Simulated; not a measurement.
# Structure of BiBr₃

BiBr₃, orthorhombic, space group Amm2 (No. 38), with a = 5.579 Å, b = 7.855 Å and c = 8.416 Å. This is the relaxed structure, by PBEsol.

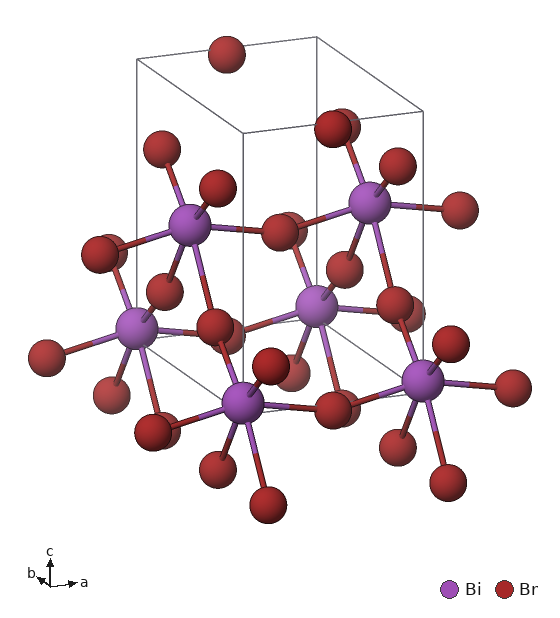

The frame is the conventional cell. Atoms beyond the cell are drawn where they complete the neighbours of those inside.

Around each Bi lie six Br, four at 2.66–2.84 Å and two at 3.14 Å. Each Br is bound to two Bi. Taken together, the bonds run through the whole crystal in three dimensions.

The conventional cell holds 2 formula units in 368.8 Å³, which makes a density of 4.04 g/cm³. This arrangement was built for the calculation; it isn't taken from a measured crystal.

Cost of the run (cell relaxation, PBEsol, BiBr3, 4 atoms, k-mesh 6×6×6, cutoff 420 eV): 3.2 min of wall time on 4 threads of Arm Neoverse N1, shared host.
